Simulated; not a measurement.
## What GeF2 (model cell, started as rutile) distorts into

Wanted: the energy along a soft mode of GeF2 (model cell, started as rutile) and the structure at the end.

Method: DFT PBE, scalar-relativistic, plane waves, PAW.

The structure was built from a prototype and need not be the compound's stable phase.

### 1. The starting structure

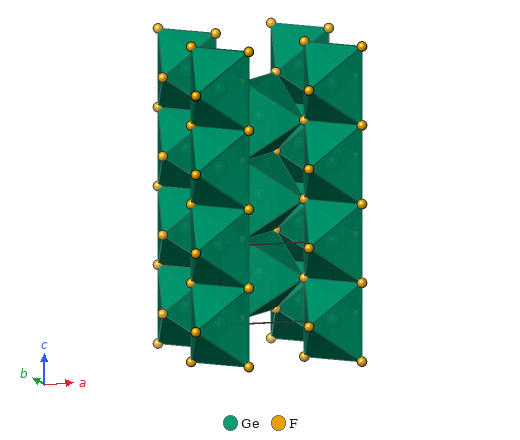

The starting structure, seen slightly off an axis (germanium teal, fluorine orange). 1×1×3 cells are drawn. Some periodic images of atoms are drawn too.

### 2. Response at finite wavevector

The cell comes from relaxations at this level that are not shown. Stability and thermal properties need the whole zone. Linear response on a 2×2×4 q mesh gives force constants as far as a supercell of that size would, and the tensors from the zone-centre run are typed in so that the long-range dipole term is interpolated apart.

Input file input.yaml:

```yaml
crystal:
  lattice:
    - [5.2390464767, 0.0, 0.0]
    - [0.0, 5.2390464767, 0.0]
    - [0.0, 0.0, 3.5488479333]
  atoms:
    - { symbol: Ge, position: [0.0, 0.0, 0.0] }
    - { symbol: Ge, position: [0.5, 0.5, 0.5] }
    - { symbol: F, position: [0.3030272295, 0.3030272295, 0.0] }
    - { symbol: F, position: [0.6969727705, 0.6969727705, 0.0] }
    - { symbol: F, position: [0.8030272295, 0.1969727705, 0.5] }
    - { symbol: F, position: [0.1969727705, 0.8030272295, 0.5] }
kpoints:
  mp_grid: { grid: [4, 4, 8] }
hamiltonian:
  xc: pbe
scf:
  occupations: { method: fixed }
output:
  eigenvalues: true
phonons:
  method: dfpt
  qmesh: [2, 2, 4]
  temperatures: { t_max: 1000, t_step: 50 }
  qpath:
    path:
      - [[0.0, 0.0, 0.0], [0.0, 0.5, 0.0], [0.5, 0.5, 0.0], [0.0, 0.0, 0.0], [0.0, 0.0, 0.5], [0.0, 0.5, 0.5], [0.5, 0.5, 0.5], [0.0, 0.0, 0.5]]
      - [[0.0, 0.5, 0.0], [0.0, 0.5, 0.5]]
      - [[0.5, 0.5, 0.0], [0.5, 0.5, 0.5]]
    npoints: 10
  non_analytic_term:
    high_frequency_dielectric_tensor: [[3.6297, 0.0, 0.0], [0.0, 3.6297, 0.0], [0.0, 0.0, 3.6879]]
    born_effective_charges:
      - { species: Ge, tensor: [[3.208, 0.597, 0.0], [0.597, 3.208, 0.0], [0.0, 0.0, 3.7421]] }
      - { species: Ge, tensor: [[3.208, -0.597, 0.0], [-0.597, 3.208, 0.0], [0.0, 0.0, 3.7421]] }
      - { species: F, tensor: [[-1.604, -1.2559, 0.0], [-1.2559, -1.604, 0.0], [0.0, 0.0, -1.871]] }
      - { species: F, tensor: [[-1.604, -1.2559, 0.0], [-1.2559, -1.604, 0.0], [0.0, 0.0, -1.871]] }
      - { species: F, tensor: [[-1.604, 1.2559, 0.0], [1.2559, -1.604, 0.0], [0.0, 0.0, -1.871]] }
      - { species: F, tensor: [[-1.604, 1.2559, 0.0], [1.2559, -1.604, 0.0], [0.0, 0.0, -1.871]] }
    source: "zone-centre run at this cell"
```

Command:

```sh
> dft run input.yaml --threads 8 --pin off --max-ram 14336MiB --backend cpu --events-out ev --progress --plain --runs-dir out
```

Numbers of over 12 decimals in the logs are rounded to 6 here.

The log of the run:

```text
Warning: phonons: the dynamical matrix that this run interpolates holds no multipole term above the dipole-dipole one, and a site of this crystal is no centre of inversion, so its interpolated transverse optical and acoustic branches and sound speeds can stay off near Gamma, and the density of states and the thermodynamics with them. What a run solves at a wave vector of phonons.qpoints, Gamma apart, where the deck admits one, is free of this, and under fd what a larger phonons.supercell samples
Engine: dft, aarch64-unknown-linux-gnu
Pseudopotentials: kind: paw
Pseudopotential: Ge, paw, valence charge 14, recommended cutoff 420 eV (normal), Ge.paw
Pseudopotential: F, paw, valence charge 7, recommended cutoff 420 eV (normal), F.paw
Functional definition: PBE
  parameter kappa = 0.804
  parameter beta = 0.066725
  exchange = pbe_x(kappa = kappa, mu = beta*pi^2/3)
  correlation = pbe_c(beta = beta)
Crystal: 6 atoms, lattice volume = 97.407 Å³
Basis set: ecut = 420 eV, 1915 PW (Γ), exchange–correlation on 72×72×48 points (8 copies of the dense FFT grid, shifted against one another)
Bands: 34, of which v1, the nominal top of the filled ones, is band 28 counted from 1 (27 counted from 0)
Symmetry: 16 space group operations
k-points: 30 of 128
Non-local potential: Ge, projectors of the file, l = 0: 2, l = 1: 2, l = 2: 3, l = 3: 1
Non-local potential: F, projectors of the file, l = 0: 2, l = 1: 2, l = 2: 1
PAW form: soft (Blöchl's): semilocal exchange-correlation on the pseudo side does not see the compensation charge
PAW one-centre angular grid: Ge, 590 points (default); XC on 64 Gauss nodes
PAW one-centre angular grid: F, 110 points (default); XC on 64 Gauss nodes
Initial density: superposition of atomic densities (neutral atoms: chi_scale 0, normalization atom), corrected by the library's trained network
Initial wavefunctions: pseudopotential atomic-orbital guess
Functional: x = pbe(κ = 0.804, μ = 0.219515), c = pbe(β = 0.066725)
SCF iter   1: F=—  HF=-11823.999544 eV  |F-HF|=—  |Δ(HF+E_count)|=         —  Δρ=2.88e-3  dr2=2.74e-3  ethr=1.77e-3  ⟨swp⟩=4.0  Hψ=3561  notcnv=0  defer=87
preconditioner: auto → Resta (q_TF=auto, 2.488 Å⁻¹)  ε∞=3.2  [insulator: Δε(μ)=3.017 eV  Ē_g=19.014 eV  n_scr=30 (ndim 8)  ℏωp=28.2 eV  f_vac=0.196  ε∞_Penn≈3.2]
SCF iter   2: F=—  HF=-11823.999345 eV  |F-HF|=—  |Δ(HF+E_count)|=   1.99e-4  Δρ=1.48e-3  dr2=5.01e-4  ethr=4.89e-6  ⟨swp⟩=2.0  Hψ=2161  notcnv=0  defer=119
SCF iter   3: F=—  HF=-11823.999605 eV  |F-HF|=—  |Δ(HF+E_count)|=   2.60e-4  Δρ=6.56e-4  dr2=1.28e-4  ethr=8.94e-7  ⟨swp⟩=2.0  Hψ=1841  notcnv=0  defer=114
SCF iter   4: F=—  HF=-11823.999771 eV  |F-HF|=—  |Δ(HF+E_count)|=   1.66e-4  Δρ=8.16e-5  dr2=5.20e-6  ethr=2.28e-7  ⟨swp⟩=2.0  Hψ=1447  notcnv=0  defer=112
SCF iter   5: F=—  HF=-11823.999784 eV  |F-HF|=—  |Δ(HF+E_count)|=   1.29e-5  Δρ=5.17e-5  dr2=1.53e-6  ethr=9.29e-9  ⟨swp⟩=2.0  Hψ=1809  notcnv=0  defer=51
SCF iter   6: F=—  HF=-11823.999782 eV  |F-HF|=—  |Δ(HF+E_count)|=   1.55e-6  Δρ=1.40e-5  dr2=1.94e-7  ethr=2.73e-9  ⟨swp⟩=2.0  Hψ=1809  notcnv=0  defer=51
SCF iter   7: F=—  HF=-11823.999783 eV  |F-HF|=—  |Δ(HF+E_count)|=   1.29e-7  Δρ=4.76e-6  dr2=1.50e-8  ethr=3.46e-10  ⟨swp⟩=2.0  Hψ=1809  notcnv=0  defer=51
SCF iter   8: F=—  HF=-11823.999783 eV  |F-HF|=—  |Δ(HF+E_count)|=   4.33e-9  Δρ=5.69e-7  dr2=2.99e-10  ethr=2.67e-11  ⟨swp⟩=2.0  Hψ=1809  notcnv=0  defer=51
SCF iter   9: F=-11823.999783 eV  HF=-11823.999783 eV  |F-HF|=0.00e0  |Δ(HF+E_count)|=  3.27e-10  Δρ=6.18e-8  dr2=3.13e-12  ethr=1.00e-12  ⟨swp⟩=8.9  Hψ=6106  notcnv=0
SCF 1 converged in 9 iterations: F = -11823.999783 eV  dr2 = 3.13e-12
  greatest PAW one-centre occupation: 0.999 electrons in one spin orbital (limit 2), on the Ge atom at site 0 (counted from 0), in its partial waves of l = 2
NSCF: frozen V_eff on 30 k-points
NSCF: frozen V_eff on 50 k-points
DFPT response loops at q = (0, 0, 0) (fractional): preconditioner auto → none (the input reference at scf.mixing.eps_inf says where Resta's filter doesn't serve); β = 0.50; Broyden in place of MSR1
NSCF: frozen V_eff on 160 k-points
DFPT response loops at q = (0, 0, 0.25) (fractional): mixed as the last ones told, above
NSCF: frozen V_eff on 100 k-points
DFPT response loops at q = (0, 0, -0.5) (fractional): mixed as the last ones told, above
NSCF: frozen V_eff on 100 k-points
DFPT response loops at q = (0, -0.5, 0) (fractional): mixed as the last ones told, above
NSCF: frozen V_eff on 160 k-points
DFPT response loops at q = (0, -0.5, 0.25) (fractional): mixed as the last ones told, above
NSCF: frozen V_eff on 100 k-points
DFPT response loops at q = (0, -0.5, -0.5) (fractional): mixed as the last ones told, above
NSCF: frozen V_eff on 100 k-points
DFPT response loops at q = (-0.5, -0.5, 0) (fractional): mixed as the last ones told, above
NSCF: frozen V_eff on 160 k-points
DFPT response loops at q = (-0.5, -0.5, 0.25) (fractional): mixed as the last ones told, above
NSCF: frozen V_eff on 100 k-points
DFPT response loops at q = (-0.5, -0.5, -0.5) (fractional): mixed as the last ones told, above
SCF converged after 9 iterations
Free energy (F): -11823.999783 eV
Harris-Foulkes:  -11823.999783 eV  (|F-HF|=0.00e0)
Internal energy: -11823.999783 eV  (E = F + TS)
E sigma→0 (E₀):  -11823.999783 eV
Fermi energy:    3.679640 eV
--- Per-component energies (eV) ---
  E_band       = -569.699934
  E_kinetic    = 1037.305452
  E_local      = -7550.890682  (includes V_loc(G=0)·N_el)
  E_nonlocal   = 1114.553237
  E_hartree    = 3109.363694
  E_xc         = -468.051776
  E_vxc        = -534.149232  (∫ρ·V_xc dr)
  E_paw        = -4822.533026  (= ΣΔE_a)
  E_vpaw       = -855.255109  (= ΣTr[D̂ρ^β])
  E_aug_tail   = 0.008984  (compensation charges beyond the density's cutoff)
  E_ewald      = -4243.755665
  E_smearing   = -0.000000  (= −TS)
  E_closure    = 0.000000  (closes the sum)
  Σ components = -11823.999783   (vs F -11823.999783, Δ=0.00e0)
--- Band table (eV; the first three rows and the last of 30) ---
  k-point 0: bands = [... 24 lower, 0.5357, 0.5357, 0.8124, 3.5855, 6.6807, 6.6807, 9.3442, 9.8682, ... 2 higher]
  k-point 1: bands = [... 24 lower, 0.5177, 0.5797, 0.7730, 3.6408, 6.9965, 6.9965, 8.9662, 9.8610, ... 2 higher]
  k-point 2: bands = [... 24 lower, 0.4537, 0.6556, 1.4938, 3.6796, 7.7614, 7.7614, 8.3885, 9.5842, ... 2 higher]
  k-point 29: bands = [... 24 lower, 0.4925, 0.4925, 2.4900, 2.4900, 8.5352, 8.5352, 8.8052, 8.8052, ... 2 higher]
--- Phonons (Γ-DFPT): 4 representative perturbations + reference (Σ response iterations 14) ---
  ASR residual: 3.413e-5 → 0.000e0 eV/Å²; symmetrization residual: 9.301e-6 eV/Å²
  ASR residual per site (eV/Å²): 3.41e-5 3.41e-5 9.50e-6 9.50e-6 9.50e-6 9.50e-6
  Γ frequencies (cm⁻¹): -192.42 -176.62 -176.62 -116.67 0.00 0.00 0.00 61.73 91.75 120.87 120.87 174.77 176.47 176.47 202.92 202.92 244.11 372.23
--- Phonons (arbitrary-q DFPT): 9 irreducible q on the 2×2×4 mesh ---
  q = [0.0000, 0.0000, 0.0000] (star 1, of the zone-centre solve; hermiticity 3.72e-6, symmetrization 4.53e-12): -192.42 -176.62 -176.62 -116.67 -0.00 -0.00 -0.00 61.73 91.75 120.87 120.87 174.77 176.47 176.47 202.92 202.92 244.11 372.23
  q = [0.0000, 0.0000, 0.2500] (star 2, 4 solved perturbations in 272 linear systems a pass and spin channel, the states on 80 of 128 k-point pairs; hermiticity 4.39e-7, symmetrization 5.04e-13): -181.76 -181.76 -124.83 49.86 49.86 86.38 109.45 109.45 120.74 126.00 126.00 155.98 162.18 175.33 175.33 212.39 349.73 360.94
  q = [0.0000, 0.0000, -0.5000] (star 1, 4 solved perturbations in 170 linear systems a pass and spin channel, the states on 50 of 128 k-point pairs; hermiticity 3.80e-7, symmetrization 3.26e-8): -190.42 -190.42 -72.72 -72.72 85.37 85.37 121.30 121.30 124.73 124.73 128.73 128.73 129.31 129.31 201.23 201.23 331.32 331.32
  q = [0.0000, -0.5000, 0.0000] (star 2, 6 solved perturbations on 50 of 128 k-point pairs; hermiticity 9.76e-6, symmetrization 4.88e-6): -157.14 -157.14 37.24 37.24 63.25 63.25 107.33 107.33 134.45 134.45 165.51 165.51 177.07 177.07 181.63 181.63 370.38 370.38
  q = [0.0000, -0.5000, 0.2500] (star 4, 6 solved perturbations on 80 of 128 k-point pairs; hermiticity 1.78e-5, symmetrization 8.89e-6): -187.87 -187.87 -60.93 -60.93 74.59 74.59 90.28 90.28 125.22 125.22 141.12 141.12 182.01 182.01 192.55 192.55 345.32 345.32
  q = [0.0000, -0.5000, -0.5000] (star 2, 6 solved perturbations on 50 of 128 k-point pairs; hermiticity 8.91e-6, symmetrization 4.43e-6): -216.29 -216.29 -180.62 -180.62 72.42 72.42 100.44 100.44 119.43 119.43 122.21 122.21 196.45 196.45 231.02 231.02 317.65 317.65
  q = [-0.5000, -0.5000, 0.0000] (star 1, 4 solved perturbations in 170 linear systems a pass and spin channel, the states on 50 of 128 k-point pairs; hermiticity 8.09e-6, symmetrization 3.95e-6): -169.16 -169.16 -162.13 -162.13 41.03 41.03 71.59 71.59 96.57 96.57 110.13 110.13 178.19 178.19 237.86 237.86 352.77 352.77
  q = [-0.5000, -0.5000, 0.2500] (star 2, 4 solved perturbations in 272 linear systems a pass and spin channel, the states on 80 of 128 k-point pairs; hermiticity 1.11e-5, symmetrization 7.28e-6): -173.44 -173.44 57.63 57.63 74.58 74.58 97.26 97.26 109.67 109.67 124.95 124.95 147.55 147.55 206.29 206.29 329.54 329.54
  q = [-0.5000, -0.5000, -0.5000] (star 1, 4 solved perturbations in 170 linear systems a pass and spin channel, the states on 50 of 128 k-point pairs; hermiticity 6.17e-6, symmetrization 3.07e-6): -181.42 -181.42 -59.84 -59.84 61.23 61.23 109.14 109.14 140.01 140.01 147.82 147.82 156.21 156.21 199.33 199.33 301.79 301.79
  sum rule: each row above includes the acoustic sum rule's correction from the zone centre's row sums; it moved no ω² by more than (0.45 cm⁻¹)²
  mesh force constants: q→R imaginary residual 1.41e-17; ASR residual 3.413e-5 → 0.000e0 eV/Å²; symmetrization residual 2.808e-15 eV/Å²
  interpolated dispersion: 94 rows × 18 modes
  density of states and harmonic sums: on the 12×12×20 q-mesh, interpolated from the force constants of a 2×2×4 supercell (with the dipole–dipole term of supplied tensors)
  largest difference from the sums on the solved wave vectors: F 5.57e-3 eV, S 6.76e-6 and C_V 2.65e-6 eV/K
  zero-point energy: 0.142758 eV/cell   skipped modes (ω ≤ 0): 1092, of them read as no rigid motion or as one in doubt: 1089 (3.553e0 modes/cell left out, lowest -216.29 cm⁻¹)   left out of the sums: 1.97e-1 of the cell's modes: C_V's classical limit lies that fraction below 3 k_B per atom; for a crystal, a wire or a layer, F and S can be off by more, and a phonons.interpolated_qmesh denser along its periods is the remedy for the sampling
```

Run time: 1.9 min. Hardware: 8 threads of Arm Neoverse V2, shared host; peak memory 1.1 GiB; 14 min of CPU time.

A gap read on the k-mesh alone can miss the band edges.

Numbers from this step:

```yaml
gap_on_the_k_mesh: 3.001 eV
volume_per_atom: 16.23 Å³
sum_rule_residual_before_enforcement: 3.41e-5 eV/Å²
lowest_frequency_on_the_path: -216.3 cm⁻¹
point_group: 4/mmm
highest_frequency_on_the_path_or_at_a_solved_wavevector: 389.6 cm⁻¹
highest_optical_mode_at_the_zone_centre_no_lo_to_term: 372.2 cm⁻¹
lowest_optical_zone_centre_mode: -192.4 cm⁻¹
lowest_mode_on_the_q_mesh_acoustic_modes_at_gamma_apart: -216.3 cm⁻¹
```

Frequencies (cm⁻¹) solved at each irreducible wavevector; negative means imaginary. Frequencies by wavevector, by row:

| q in reciprocal lattice units | star | mode 1 | mode 2 | mode 3 | mode 4 | mode 16 | mode 17 | mode 18 |
| --- | --- | --- | --- | --- | --- | --- | --- | --- |
| 0 0 0 | 1 | -192.4 | -176.6 | -176.6 | -116.7 | 202.9 | 244.1 | 372.2 |
| 0 0 0.25 | 2 | -181.8 | -181.8 | -124.8 | 49.9 | 212.4 | 349.7 | 360.9 |
| 0 0 -0.5 | 1 | -190.4 | -190.4 | -72.7 | -72.7 | 201.2 | 331.3 | 331.3 |
| 0 -0.5 0 | 2 | -157.1 | -157.1 | 37.2 | 37.2 | 181.6 | 370.4 | 370.4 |
| 0 -0.5 0.25 | 4 | -187.9 | -187.9 | -60.9 | -60.9 | 192.6 | 345.3 | 345.3 |
| 0 -0.5 -0.5 | 2 | -216.3 | -216.3 | -180.6 | -180.6 | 231 | 317.6 | 317.6 |
| -0.5 -0.5 0 | 1 | -169.2 | -169.2 | -162.1 | -162.1 | 237.9 | 352.8 | 352.8 |
| -0.5 -0.5 0.25 | 2 | -173.4 | -173.4 | 57.6 | 57.6 | 206.3 | 329.5 | 329.5 |
| -0.5 -0.5 -0.5 | 1 | -181.4 | -181.4 | -59.8 | -59.8 | 199.3 | 301.8 | 301.8 |

Interpolated from a 2×2×4 q mesh, with the LO-TO term (at Γ the limit along the path; where Γ stands inside the path, tables give the limit on arrival). The phonon branches at the labelled points (cm⁻¹):

| point | branch 1 | branch 2 | branch 3 | branch 4 | branch 15 | branch 16 | branch 17 | branch 18 |
| --- | --- | --- | --- | --- | --- | --- | --- | --- |
| Γ | -192 | -177 | -117 | 0 | 203 | 244 | 372 | 377 |
| X | -157 | -157 | 37 | 37 | 182 | 182 | 370 | 370 |
| M | -169 | -169 | -162 | -162 | 238 | 238 | 353 | 353 |
| Γ | -192 | -177 | -117 | 0 | 203 | 244 | 372 | 377 |
| Z | -190 | -190 | -73 | -73 | 201 | 201 | 331 | 331 |
| R | -216 | -216 | -181 | -181 | 231 | 231 | 318 | 318 |
| A | -181 | -181 | -60 | -60 | 199 | 199 | 302 | 302 |
| Z | -190 | -190 | -73 | -73 | 201 | 201 | 331 | 331 |
| jump to X | -157 | -157 | 37 | 37 | 182 | 182 | 370 | 370 |
| R | -216 | -216 | -181 | -181 | 231 | 231 | 318 | 318 |
| jump to M | -169 | -169 | -162 | -162 | 238 | 238 | 353 | 353 |
| A | -181 | -181 | -60 | -60 | 199 | 199 | 302 | 302 |

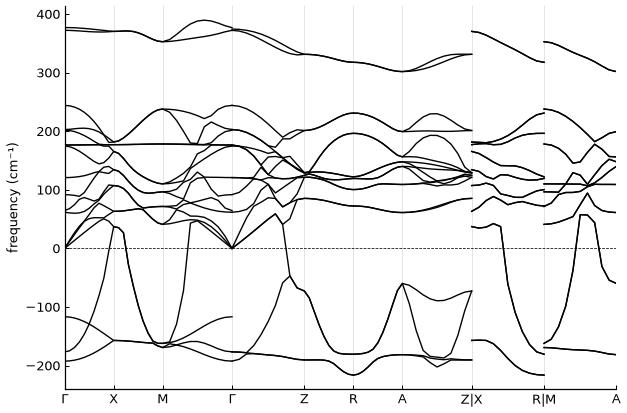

Phonon branches along the path.

Symmetry leaves 9 wavevectors to solve. The lowest mode among them, the acoustic zeros apart, lies at q = (0, -0.5, -0.5) and is imaginary, 216.3i cm⁻¹, so the energy falls along it.

### 3. The mode frozen in, largest atomic shift 0 Å

The mode followed lies at q = (0, -0.5, -0.5) with frequency 216.3i cm⁻¹ and is 2-fold degenerate, the softest among the wavevectors solved. At small amplitude the distorted cell has space group no. 12 by a symmetry search on the positions. The undistorted cell that holds it gives the zero of energy on the same k mesh.

System of this step: GeF2 (model cell, started as rutile). Symmetry: P4_2/mnm, No. 136, tetragonal system. The conventional cell has a = 5.239 Å, b = 5.239 Å, c = 3.549 Å, α = 90.00°, β = 90.00°, γ = 90.00°. Nearest to Ge lie 6 F at 2.25 to 2.30 Å. F has 3 Ge at 2.25 to 2.30 Å nearest. Farther neighbours and most contacts between anions are not listed.

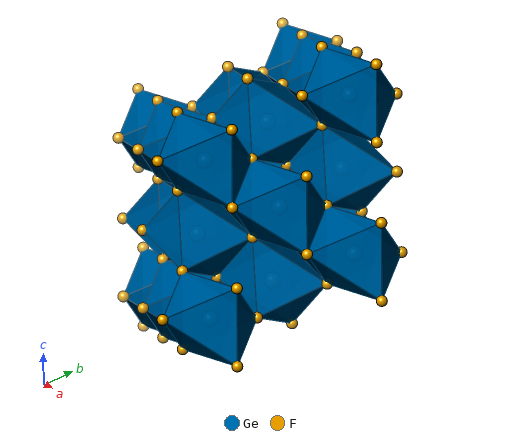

The cell of this step (germanium blue, fluorine orange). 2×1×1 cells are drawn. Some periodic images of atoms are drawn too.

Input file input.yaml:

```yaml
crystal:
  lattice:
    - [-5.2390464767, 0.0, 0.0]
    - [0.0, -5.2390464767, -3.5488479333]
    - [0.0, -5.2390464767, 3.5488479333]
  atoms:
    - { symbol: Ge, position: [0.0, 0.5, 0.5] }
    - { symbol: Ge, position: [0.0, 0.0, 0.0] }
    - { symbol: Ge, position: [0.5, 1.0, 0.5] }
    - { symbol: Ge, position: [0.5, 0.5, 0.0] }
    - { symbol: F, position: [0.6969727705, 0.3484863852, 0.3484863852] }
    - { symbol: F, position: [0.6969727705, 0.8484863852, 0.8484863852] }
    - { symbol: F, position: [0.3030272295, 0.1515136148, 0.1515136148] }
    - { symbol: F, position: [0.3030272295, 0.6515136148, 0.6515136148] }
    - { symbol: F, position: [0.1969727705, 0.1515136147, 0.6515136148] }
    - { symbol: F, position: [0.1969727705, 0.6515136147, 0.1515136148] }
    - { symbol: F, position: [0.8030272295, 0.8484863852, 0.3484863852] }
    - { symbol: F, position: [0.8030272295, 0.3484863852, 0.8484863852] }
kpoints:
  mp_grid: { grid: [4, 4, 4] }
hamiltonian:
  xc: pbe
scf:
  occupations: { method: gaussian, width: 0.02 }
output:
  forces: true
  stress: true
  eigenvalues: true
```

The log of the run:

```text
[...]
Crystal: 12 atoms, lattice volume = 194.815 Å³
Basis set: ecut = 420 eV, 3815 PW (Γ), exchange–correlation on 72×90×90 points (8 copies of the dense FFT grid, shifted against one another)
Bands: 68, of which v1, the nominal top of the filled ones, is band 56 counted from 1 (55 counted from 0)
Symmetry: 16 space group operations
[...]
k-points: 21 of 64
[...]
k-point 0: bands = [... 52 lower, 0.8124, 3.1590, 3.1590, 3.5854, 6.6807, 6.6807, 7.0917, 7.0917, ... 5 higher]
  k-point 1: bands = [... 52 lower, 0.7732, 2.7477, 3.2323, 3.5332, 7.0518, 7.0616, 7.3711, 7.4754, ... 5 higher]
  k-point 2: bands = [... 52 lower, 1.7924, 1.7924, 3.3957, 3.3957, 7.7536, 7.7536, 7.8256, 7.8256, ... 5 higher]
  k-point 20: bands = [... 52 lower, 2.2290, 2.2290, 3.1590, 3.1590, 6.8687, 6.8687, 7.0917, 7.0917, ... 5 higher]
[key lines of the parts left out:]
SCF converged after 7 iterations
Free energy (F): -23647.999516 eV
Fermi energy:    5.180130 eV
P = ⅓ Tr σ = -0.0014 GPa (-0.014 kbar)
```

Run time: 1.9 s. Hardware: 8 threads; peak memory 0.92 GiB.

This step gave:

```yaml
pressure: -0.001448 GPa
energy_from_the_undistorted_cell: 0 meV/atom
```

At this level the gap is 3.00 eV on the k-mesh of the self-consistent run, which can miss the band edges.

(Part 1 of 3 ends here.)

[Logs are printed without paths, hosts, clocks, repeated set-up lines and the standing remarks that a program may print on its own settings, such as how far it seeks lower states.]

[Hosts, paths, dates, database ids (printed as entryN), source tags and the programs' standing remarks are cut or masked in the printed files.]
